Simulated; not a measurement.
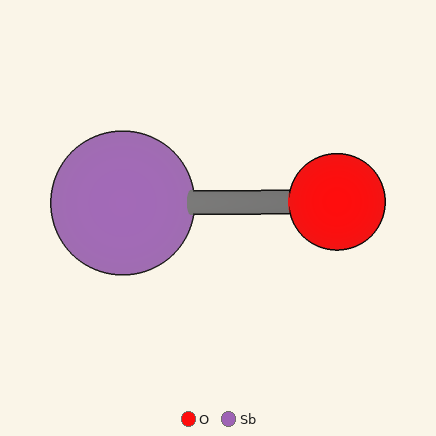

The picture shows the input geometry.

Input file:

```yaml
crystal:
  periodic: [false, false, false]
  atoms:
    - {symbol: O, position_ang: [-0.766924, 0.275057, -0.388346]}
    - {symbol: Sb, position_ang: [0.766924, -0.275057, 0.388346]}
basis:
  gaussian: {orbitals: def2-SVP}
magnetization: {spin_polarized: false, initial_magnetization: 1}
hamiltonian: {xc: {name: r2SCAN}, dispersion: d4}
md: {timestep: 1 fs, n_steps: 50, ensemble: nve, temperature: 1000, initial_velocities: maxwell_boltzmann, seed: 409}
```

It was started with:

```sh
dft run in.yaml --threads 2 --pin off --events-out ev --progress --plain --max-ram 32768MiB --backend cpu
```

What the program printed (its end):

```
mean field -8582.57257913 eV, -315.4037248064 hartree, gradient 5.1e-5 eV, S^2 0.750000; 4 other end points of the search recorded, 0 dependent functions left out
the calculation of the forces begins
reference -8582.57258685 eV, -315.4037250900 hartree; 16, 15 occupied and 24, 25 virtual orbitals, 459 factors
md step    50: t =    50.00 fs  T =   920.5 K  F+E_penalty+E_count = -8582.57774652 eV  E_kin = 0.039663 eV  conserved = -8582.53808373 eV  (111 SCF iters)
Total energy: -8582.57775424 eV, -315.4039149883 hartree
Atom 0 at    -0.834283     0.299215    -0.422455 Å, force     1.285260    -0.460958     0.650815 eV/Å
Atom 1 at     0.775775    -0.278231     0.392828 Å, force    -1.285260     0.460958    -0.650815 eV/Å
Dipole moment:     0.602641    -0.216137     0.305158 e Å
```

The calculation finished and met its thresholds.

The run behind this (2 atoms in its input) took 35 s (wall time) on 2 threads of AMD EPYC 7R13. The host was shared, and the program was a development build.
